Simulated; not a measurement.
Molecular dynamics, with input and output: GeH₃F (part 1 of 3)

System: GeH₃F.
Method: RKS PBE-D4/def2-mTZVP.

It belongs to a series of runs on one base structure; here: dynamics from the start.

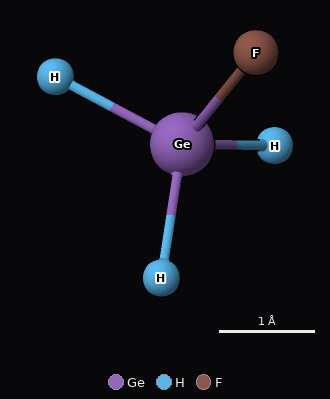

Figure 1. The starting structure (ball-and-stick view, seen at an oblique angle). Sticks mark near contacts. Bond lengths as drawn: F–Ge 1.77 Å and Ge–H 1.55 Å.

Key numbers:

```tsv
quantity	value
outcome	finished
mean temperature over the second half	139 K
trajectory	100 steps, 50 fs
ensemble	nve
temperature in the input	300.0 K
time step	0.5 fs
potential energy (last step)	−59274.2095 eV
mean-field energy (last step)	−59274.1608 eV
largest force (length of the vector) (last step)	0.768 eV/Å
hardware	1 thread of Arm Neoverse V1, 24 GiB of memory available, shared host
wall time	1.8 min
peak memory	0.1 GiB
```

So short a trajectory is not equilibrated.

Input:
```yaml
crystal:
  periodic: [false, false, false]
  atoms:
    - { symbol: Ge, position_ang: [0.031576, 0.054157, 0.022415] }
    - { symbol: H, position_ang: [-0.010281, -0.017999, 1.566121] }
    - { symbol: H, position_ang: [1.473163, -0.018068, -0.531291] }
    - { symbol: H, position_ang: [-0.751642, 1.26645, -0.531569] }
    - { symbol: F, position_ang: [-0.802516, -1.39064, -0.567476] }
basis:
  gaussian: { orbitals: def2-mTZVP }
hamiltonian:
  xc: pbe
  dispersion: d4
md:
  timestep: 0.5
  n_steps: 100
  ensemble: nve
  temperature: 300.0
  initial_velocities: maxwell_boltzmann
  seed: 617761
```

Launch command:
```bash
dft run input.yaml --threads 1 --pin off --max-ram 2048MiB --backend cpu --events-out ev --progress --plain --runs-dir out
```

The program's output:
```
Engine: dft, aarch64-unknown-linux-gnu
Functional definition: PBE
  parameter kappa = 0.804
  parameter beta = 0.06672455060314922
  exchange = pbe_x(kappa = kappa, mu = beta*pi^2/3)
  correlation = pbe_c(beta = beta)
618 factors; their error is unknown
mean field evaluation 1: about -59271.8310 eV, gradient 4.4e1 eV
mean field evaluation 2: about -59258.7101 eV, gradient 1.1e2 eV
mean field evaluation 4: about -59274.2339 eV, gradient 4.4e0 eV
mean field evaluation 8: about -59274.2493 eV, gradient 2.4e-2 eV
mean field evaluation 16: about -59274.2350 eV, gradient 4.8e-5 eV
mean field -59274.23497812 eV, -2178.2879579265 hartree, gradient 4.8e-5 eV, S^2 0.000000; 0 other end points of the search recorded, 0 dependent functions left out
the calculation of the forces begins
reference -59274.23500910 eV, -2178.2879590650 hartree; 22, 22 occupied and 42, 42 virtual orbitals, 618 factors
md step     0: t =     0.00 fs  T =   300.0 K  F+E_penalty+E_count = -59274.28358117 eV  E_kin = 0.116334 eV  conserved = -59274.16724717 eV  (24 SCF iters)
these checks for a lower state are left out or cut short: starts, cluster_reference, orbital_swaps, neighbouring_geometries, increment
618 factors; their error is unknown
mean field -59274.23349048 eV, -2178.2879032565 hartree, gradient 3.7e-5 eV, S^2 0.000000; 0 other end points of the search recorded, 0 dependent functions left out
the calculation of the forces begins
reference -59274.23352143 eV, -2178.2879043939 hartree; 22, 22 occupied and 42, 42 virtual orbitals, 618 factors
md step     1: t =     0.50 fs  T =   296.2 K  F+E_penalty+E_count = -59274.28210395 eV  E_kin = 0.114865 eV  conserved = -59274.16723885 eV  (25 SCF iters)
[... from here on the SCF iterations and repeated set-up lines of each step are left out, up to the last step ...]
md step     2: t =     1.00 fs  T =   285.3 K  F+E_penalty+E_count = -59274.27782788 eV  E_kin = 0.110619 eV  conserved = -59274.16720870 eV  (24 SCF iters)
md step     3: t =     1.50 fs  T =   268.4 K  F+E_penalty+E_count = -59274.27124159 eV  E_kin = 0.104082 eV  conserved = -59274.16715995 eV  (24 SCF iters)
md step     4: t =     2.00 fs  T =   247.6 K  F+E_penalty+E_count = -59274.26312362 eV  E_kin = 0.096024 eV  conserved = -59274.16709985 eV  (24 SCF iters)
md step     5: t =     2.50 fs  T =   225.4 K  F+E_penalty+E_count = -59274.25442740 eV  E_kin = 0.087389 eV  conserved = -59274.16703850 eV  (24 SCF iters)
md step     6: t =     3.00 fs  T =   204.1 K  F+E_penalty+E_count = -59274.24612206 eV  E_kin = 0.079135 eV  conserved = -59274.16698703 eV  (24 SCF iters)
md step     7: t =     3.50 fs  T =   185.8 K  F+E_penalty+E_count = -59274.23901918 eV  E_kin = 0.072064 eV  conserved = -59274.16695497 eV  (24 SCF iters)
md step     8: t =     4.00 fs  T =   171.9 K  F+E_penalty+E_count = -59274.23362493 eV  E_kin = 0.066677 eV  conserved = -59274.16694782 eV  (21 SCF iters)
md step     9: t =     4.50 fs  T =   162.7 K  F+E_penalty+E_count = -59274.23005475 eV  E_kin = 0.063089 eV  conserved = -59274.16696559 eV  (20 SCF iters)
md step    10: t =     5.00 fs  T =   157.4 K  F+E_penalty+E_count = -59274.22803247 eV  E_kin = 0.061030 eV  conserved = -59274.16700286 eV  (24 SCF iters)
md step    11: t =     5.50 fs  T =   154.5 K  F+E_penalty+E_count = -59274.22697345 eV  E_kin = 0.059923 eV  conserved = -59274.16705033 eV  (24 SCF iters)
md step    12: t =     6.00 fs  T =   152.2 K  F+E_penalty+E_count = -59274.22612819 eV  E_kin = 0.059031 eV  conserved = -59274.16709726 eV  (24 SCF iters)
md step    13: t =     6.50 fs  T =   148.6 K  F+E_penalty+E_count = -59274.22474910 eV  E_kin = 0.057615 eV  conserved = -59274.16713402 eV  (24 SCF iters)
md step    14: t =     7.00 fs  T =   142.1 K  F+E_penalty+E_count = -59274.22224158 eV  E_kin = 0.055088 eV  conserved = -59274.16715406 eV  (25 SCF iters)
md step    15: t =     7.50 fs  T =   131.8 K  F+E_penalty+E_count = -59274.21826967 eV  E_kin = 0.051115 eV  conserved = -59274.16715458 eV  (25 SCF iters)
md step    16: t =     8.00 fs  T =   117.8 K  F+E_penalty+E_count = -59274.21280300 eV  E_kin = 0.045667 eV  conserved = -59274.16713648 eV  (25 SCF iters)
md step    17: t =     8.50 fs  T =   100.6 K  F+E_penalty+E_count = -59274.20610601 eV  E_kin = 0.039002 eV  conserved = -59274.16710352 eV  (25 SCF iters)
md step    18: t =     9.00 fs  T =    81.5 K  F+E_penalty+E_count = -59274.19868156 eV  E_kin = 0.031620 eV  conserved = -59274.16706117 eV  (25 SCF iters)
md step    19: t =     9.50 fs  T =    62.3 K  F+E_penalty+E_count = -59274.19118622 eV  E_kin = 0.024171 eV  conserved = -59274.16701554 eV  (20 SCF iters)
md step    20: t =    10.00 fs  T =    44.8 K  F+E_penalty+E_count = -59274.18433419 eV  E_kin = 0.017362 eV  conserved = -59274.16697247 eV  (23 SCF iters)
md step    21: t =    10.50 fs  T =    30.6 K  F+E_penalty+E_count = -59274.17880410 eV  E_kin = 0.011867 eV  conserved = -59274.16693693 eV  (20 SCF iters)
md step    22: t =    11.00 fs  T =    21.3 K  F+E_penalty+E_count = -59274.17515849 eV  E_kin = 0.008246 eV  conserved = -59274.16691271 eV  (21 SCF iters)
md step    23: t =    11.50 fs  T =    17.7 K  F+E_penalty+E_count = -59274.17378193 eV  E_kin = 0.006880 eV  conserved = -59274.16690214 eV  (18 SCF iters)
md step    24: t =    12.00 fs  T =    20.5 K  F+E_penalty+E_count = -59274.17484133 eV  E_kin = 0.007935 eV  conserved = -59274.16690644 eV  (18 SCF iters)
md step    25: t =    12.50 fs  T =    29.3 K  F+E_penalty+E_count = -59274.17826816 eV  E_kin = 0.011343 eV  conserved = -59274.16692527 eV  (17 SCF iters)
md step    26: t =    13.00 fs  T =    43.3 K  F+E_penalty+E_count = -59274.18376391 eV  E_kin = 0.016807 eV  conserved = -59274.16695676 eV  (18 SCF iters)
md step    27: t =    13.50 fs  T =    61.5 K  F+E_penalty+E_count = -59274.19082830 eV  E_kin = 0.023830 eV  conserved = -59274.16699800 eV  (21 SCF iters)
md step    28: t =    14.00 fs  T =    81.9 K  F+E_penalty+E_count = -59274.19880796 eV  E_kin = 0.031763 eV  conserved = -59274.16704479 eV  (25 SCF iters)
md step    29: t =    14.50 fs  T =   102.8 K  F+E_penalty+E_count = -59274.20696467 eV  E_kin = 0.039873 eV  conserved = -59274.16709196 eV  (25 SCF iters)
md step    30: t =    15.00 fs  T =   122.3 K  F+E_penalty+E_count = -59274.21455881 eV  E_kin = 0.047425 eV  conserved = -59274.16713374 eV  (24 SCF iters)
md step    31: t =    15.50 fs  T =   138.7 K  F+E_penalty+E_count = -59274.22094150 eV  E_kin = 0.053777 eV  conserved = -59274.16716436 eV  (24 SCF iters)
md step    32: t =    16.00 fs  T =   150.8 K  F+E_penalty+E_count = -59274.22564524 eV  E_kin = 0.058466 eV  conserved = -59274.16717892 eV  (24 SCF iters)
md step    33: t =    16.50 fs  T =   158.0 K  F+E_penalty+E_count = -59274.22845983 eV  E_kin = 0.061285 eV  conserved = -59274.16717436 eV  (24 SCF iters)
md step    34: t =    17.00 fs  T =   160.7 K  F+E_penalty+E_count = -59274.22947772 eV  E_kin = 0.062327 eV  conserved = -59274.16715048 eV  (24 SCF iters)
md step    35: t =    17.50 fs  T =   159.8 K  F+E_penalty+E_count = -59274.22909406 eV  E_kin = 0.061983 eV  conserved = -59274.16711064 eV  (24 SCF iters)
md step    36: t =    18.00 fs  T =   157.0 K  F+E_penalty+E_count = -59274.22795143 eV  E_kin = 0.060890 eV  conserved = -59274.16706171 eV  (24 SCF iters)
md step    37: t =    18.50 fs  T =   154.3 K  F+E_penalty+E_count = -59274.22683025 eV  E_kin = 0.059817 eV  conserved = -59274.16701316 eV  (24 SCF iters)
md step    38: t =    19.00 fs  T =   153.5 K  F+E_penalty+E_count = -59274.22649944 eV  E_kin = 0.059524 eV  conserved = -59274.16697531 eV  (25 SCF iters)
md step    39: t =    19.50 fs  T =   156.3 K  F+E_penalty+E_count = -59274.22755615 eV  E_kin = 0.060599 eV  conserved = -59274.16695684 eV  (20 SCF iters)
md step    40: t =    20.00 fs  T =   163.3 K  F+E_penalty+E_count = -59274.23029183 eV  E_kin = 0.063329 eV  conserved = -59274.16696244 eV  (20 SCF iters)
md step    41: t =    20.50 fs  T =   174.4 K  F+E_penalty+E_count = -59274.23461995 eV  E_kin = 0.067628 eV  conserved = -59274.16699154 eV  (23 SCF iters)
md step    42: t =    21.00 fs  T =   188.4 K  F+E_penalty+E_count = -59274.24008558 eV  E_kin = 0.073047 eV  conserved = -59274.16703824 eV  (20 SCF iters)
md step    43: t =    21.50 fs  T =   203.4 K  F+E_penalty+E_count = -59274.24595592 eV  E_kin = 0.078863 eV  conserved = -59274.16709301 eV  (25 SCF iters)
md step    44: t =    22.00 fs  T =   217.2 K  F+E_penalty+E_count = -59274.25136802 eV  E_kin = 0.084223 eV  conserved = -59274.16714503 eV  (25 SCF iters)
md step    45: t =    22.50 fs  T =   227.7 K  F+E_penalty+E_count = -59274.25549666 eV  E_kin = 0.088312 eV  conserved = -59274.16718485 eV  (24 SCF iters)
md step    46: t =    23.00 fs  T =   233.4 K  F+E_penalty+E_count = -59274.25770329 eV  E_kin = 0.090497 eV  conserved = -59274.16720610 eV  (24 SCF iters)
md step    47: t =    23.50 fs  T =   233.2 K  F+E_penalty+E_count = -59274.25763770 eV  E_kin = 0.090431 eV  conserved = -59274.16720638 eV  (25 SCF iters)
md step    48: t =    24.00 fs  T =   227.2 K  F+E_penalty+E_count = -59274.25527875 eV  E_kin = 0.088092 eV  conserved = -59274.16718700 eV  (25 SCF iters)
md step    49: t =    24.50 fs  T =   216.0 K  F+E_penalty+E_count = -59274.25091672 eV  E_kin = 0.083765 eV  conserved = -59274.16715212 eV  (25 SCF iters)
md step    50: t =    25.00 fs  T =   201.1 K  F+E_penalty+E_count = -59274.24509014 eV  E_kin = 0.077983 eV  conserved = -59274.16710760 eV  (24 SCF iters)
md step    51: t =    25.50 fs  T =   184.2 K  F+E_penalty+E_count = -59274.23849502 eV  E_kin = 0.071435 eV  conserved = -59274.16705979 eV  (25 SCF iters)
md step    52: t =    26.00 fs  T =   167.3 K  F+E_penalty+E_count = -59274.23188445 eV  E_kin = 0.064870 eV  conserved = -59274.16701485 eV  (25 SCF iters)
md step    53: t =    26.50 fs  T =   152.1 K  F+E_penalty+E_count = -59274.22597180 eV  E_kin = 0.058994 eV  conserved = -59274.16697752 eV  (21 SCF iters)
md step    54: t =    27.00 fs  T =   140.3 K  F+E_penalty+E_count = -59274.22135002 eV  E_kin = 0.054398 eV  conserved = -59274.16695178 eV  (21 SCF iters)
md step    55: t =    27.50 fs  T =   132.8 K  F+E_penalty+E_count = -59274.21842919 eV  E_kin = 0.051489 eV  conserved = -59274.16693988 eV  (21 SCF iters)
md step    56: t =    28.00 fs  T =   130.1 K  F+E_penalty+E_count = -59274.21739830 eV  E_kin = 0.050456 eV  conserved = -59274.16694276 eV  (20 SCF iters)
md step    57: t =    28.50 fs  T =   132.2 K  F+E_penalty+E_count = -59274.21821036 eV  E_kin = 0.051250 eV  conserved = -59274.16695986 eV  (21 SCF iters)
md step    58: t =    29.00 fs  T =   138.2 K  F+E_penalty+E_count = -59274.22059126 eV  E_kin = 0.053602 eV  conserved = -59274.16698924 eV  (24 SCF iters)
md step    59: t =    29.50 fs  T =   147.1 K  F+E_penalty+E_count = -59274.22407183 eV  E_kin = 0.057044 eV  conserved = -59274.16702762 eV  (25 SCF iters)
md step    60: t =    30.00 fs  T =   157.2 K  F+E_penalty+E_count = -59274.22804166 eV  E_kin = 0.060971 eV  conserved = -59274.16707049 eV  (25 SCF iters)
md step    61: t =    30.50 fs  T =   166.9 K  F+E_penalty+E_count = -59274.23182235 eV  E_kin = 0.064710 eV  conserved = -59274.16711238 eV  (24 SCF iters)
md step    62: t =    31.00 fs  T =   174.3 K  F+E_penalty+E_count = -59274.23475550 eV  E_kin = 0.067608 eV  conserved = -59274.16714730 eV  (25 SCF iters)
md step    63: t =    31.50 fs  T =   178.3 K  F+E_penalty+E_count = -59274.23629776 eV  E_kin = 0.069128 eV  conserved = -59274.16716944 eV  (25 SCF iters)
md step    64: t =    32.00 fs  T =   177.8 K  F+E_penalty+E_count = -59274.23611155 eV  E_kin = 0.068937 eV  conserved = -59274.16717427 eV  (24 SCF iters)
md step    65: t =    32.50 fs  T =   172.7 K  F+E_penalty+E_count = -59274.23413572 eV  E_kin = 0.066976 eV  conserved = -59274.16715938 eV  (25 SCF iters)
md step    66: t =    33.00 fs  T =   163.7 K  F+E_penalty+E_count = -59274.23062029 eV  E_kin = 0.063495 eV  conserved = -59274.16712563 eV  (24 SCF iters)
md step    67: t =    33.50 fs  T =   152.2 K  F+E_penalty+E_count = -59274.22610974 eV  E_kin = 0.059032 eV  conserved = -59274.16707765 eV  (24 SCF iters)
md step    68: t =    34.00 fs  T =   140.1 K  F+E_penalty+E_count = -59274.22136755 eV  E_kin = 0.054344 eV  conserved = -59274.16702363 eV  (24 SCF iters)
md step    69: t =    34.50 fs  T =   129.6 K  F+E_penalty+E_count = -59274.21724691 eV  E_kin = 0.050273 eV  conserved = -59274.16697393 eV  (25 SCF iters)
md step    70: t =    35.00 fs  T =   122.7 K  F+E_penalty+E_count = -59274.21452823 eV  E_kin = 0.047589 eV  conserved = -59274.16693907 eV  (20 SCF iters)
md step    71: t =    35.50 fs  T =   120.8 K  F+E_penalty+E_count = -59274.21375709 eV  E_kin = 0.046830 eV  conserved = -59274.16692693 eV  (21 SCF iters)
md step    72: t =    36.00 fs  T =   124.3 K  F+E_penalty+E_count = -59274.21512264 eV  E_kin = 0.048182 eV  conserved = -59274.16694071 eV  (20 SCF iters)
md step    73: t =    36.50 fs  T =   132.6 K  F+E_penalty+E_count = -59274.21840857 eV  E_kin = 0.051431 eV  conserved = -59274.16697794 eV  (20 SCF iters)
md step    74: t =    37.00 fs  T =   144.4 K  F+E_penalty+E_count = -59274.22303113 eV  E_kin = 0.056000 eV  conserved = -59274.16703114 eV  (21 SCF iters)
md step    75: t =    37.50 fs  T =   157.5 K  F+E_penalty+E_count = -59274.22815451 eV  E_kin = 0.061065 eV  conserved = -59274.16708980 eV  (24 SCF iters)
md step    76: t =    38.00 fs  T =   169.5 K  F+E_penalty+E_count = -59274.23285355 eV  E_kin = 0.065711 eV  conserved = -59274.16714295 eV  (25 SCF iters)
md step    77: t =    38.50 fs  T =   178.2 K  F+E_penalty+E_count = -59274.23628414 eV  E_kin = 0.069102 eV  conserved = -59274.16718167 eV  (25 SCF iters)
md step    78: t =    39.00 fs  T =   182.1 K  F+E_penalty+E_count = -59274.23782425 eV  E_kin = 0.070624 eV  conserved = -59274.16720053 eV  (24 SCF iters)
md step    79: t =    39.50 fs  T =   180.4 K  F+E_penalty+E_count = -59274.23716119 eV  E_kin = 0.069963 eV  conserved = -59274.16719808 eV  (25 SCF iters)
md step    80: t =    40.00 fs  T =   173.1 K  F+E_penalty+E_count = -59274.23431730 eV  E_kin = 0.067141 eV  conserved = -59274.16717644 eV  (24 SCF iters)
md step    81: t =    40.50 fs  T =   161.1 K  F+E_penalty+E_count = -59274.22961970 eV  E_kin = 0.062479 eV  conserved = -59274.16714024 eV  (24 SCF iters)
md step    82: t =    41.00 fs  T =   145.8 K  F+E_penalty+E_count = -59274.22362930 eV  E_kin = 0.056534 eV  conserved = -59274.16709551 eV  (24 SCF iters)
md step    83: t =    41.50 fs  T =   128.9 K  F+E_penalty+E_count = -59274.21704694 eV  E_kin = 0.049998 eV  conserved = -59274.16704855 eV  (24 SCF iters)
md step    84: t =    42.00 fs  T =   112.5 K  F+E_penalty+E_count = -59274.21061340 eV  E_kin = 0.043608 eV  conserved = -59274.16700518 eV  (21 SCF iters)
md step    85: t =    42.50 fs  T =    98.1 K  F+E_penalty+E_count = -59274.20501628 eV  E_kin = 0.038046 eV  conserved = -59274.16697019 eV  (21 SCF iters)
md step    86: t =    43.00 fs  T =    87.3 K  F+E_penalty+E_count = -59274.20081237 eV  E_kin = 0.033865 eV  conserved = -59274.16694708 eV  (17 SCF iters)
md step    87: t =    43.50 fs  T =    81.1 K  F+E_penalty+E_count = -59274.19837064 eV  E_kin = 0.031433 eV  conserved = -59274.16693791 eV  (17 SCF iters)
md step    88: t =    44.00 fs  T =    79.7 K  F+E_penalty+E_count = -59274.19783800 eV  E_kin = 0.030895 eV  conserved = -59274.16694332 eV  (18 SCF iters)
md step    89: t =    44.50 fs  T =    82.9 K  F+E_penalty+E_count = -59274.19912882 eV  E_kin = 0.032166 eV  conserved = -59274.16696252 eV  (19 SCF iters)
md step    90: t =    45.00 fs  T =    90.1 K  F+E_penalty+E_count = -59274.20193797 eV  E_kin = 0.034945 eV  conserved = -59274.16699330 eV  (21 SCF iters)
md step    91: t =    45.50 fs  T =    99.9 K  F+E_penalty+E_count = -59274.20577711 eV  E_kin = 0.038745 eV  conserved = -59274.16703217 eV  (20 SCF iters)
md step    92: t =    46.00 fs  T =   110.8 K  F+E_penalty+E_count = -59274.21003246 eV  E_kin = 0.042958 eV  conserved = -59274.16707429 eV  (25 SCF iters)
md step    93: t =    46.50 fs  T =   121.0 K  F+E_penalty+E_count = -59274.21404234 eV  E_kin = 0.046928 eV  conserved = -59274.16711406 eV  (24 SCF iters)
md step    94: t =    47.00 fs  T =   129.0 K  F+E_penalty+E_count = -59274.21718793 eV  E_kin = 0.050043 eV  conserved = -59274.16714539 eV  (24 SCF iters)
md step    95: t =    47.50 fs  T =   133.7 K  F+E_penalty+E_count = -59274.21898968 eV  E_kin = 0.051827 eV  conserved = -59274.16716259 eV  (25 SCF iters)
md step    96: t =    48.00 fs  T =   134.2 K  F+E_penalty+E_count = -59274.21919626 eV  E_kin = 0.052035 eV  conserved = -59274.16716134 eV  (24 SCF iters)
md step    97: t =    48.50 fs  T =   130.8 K  F+E_penalty+E_count = -59274.21785013 eV  E_kin = 0.050710 eV  conserved = -59274.16713985 eV  (24 SCF iters)
md step    98: t =    49.00 fs  T =   124.3 K  F+E_penalty+E_count = -59274.21531253 eV  E_kin = 0.048213 eV  conserved = -59274.16709982 eV  (24 SCF iters)
md step    99: t =    49.50 fs  T =   116.5 K  F+E_penalty+E_count = -59274.21223331 eV  E_kin = 0.045186 eV  conserved = -59274.16704684 eV  (24 SCF iters)
these checks for a lower state are left out or cut short: starts, cluster_reference, orbital_swaps, neighbouring_geometries, increment
618 factors; their error is unknown
mean field -59274.16081745 eV, -2178.2852325720 hartree, gradient 3.8e-5 eV, S^2 0.000000; 0 other end points of the search recorded, 0 dependent functions left out
the calculation of the forces begins
reference -59274.16084832 eV, -2178.2852337064 hartree; 22, 22 occupied and 42, 42 virtual orbitals, 618 factors
618 factors; their error is unknown
mean field evaluation 608: about -59274.1754 eV, gradient 1.4e-1 eV
mean field -59274.16081745 eV, -2178.2852325720 hartree, gradient 3.8e-5 eV, S^2 0.000000; 1 other end points of the search recorded, 0 dependent functions left out
the calculation of the forces begins
reference -59274.16084832 eV, -2178.2852337064 hartree; 22, 22 occupied and 42, 42 virtual orbitals, 618 factors
md step   100: t =    50.00 fs  T =   109.5 K  F+E_penalty+E_count = -59274.20946013 eV  E_kin = 0.042470 eV  conserved = -59274.16699000 eV  (23 SCF iters)
```
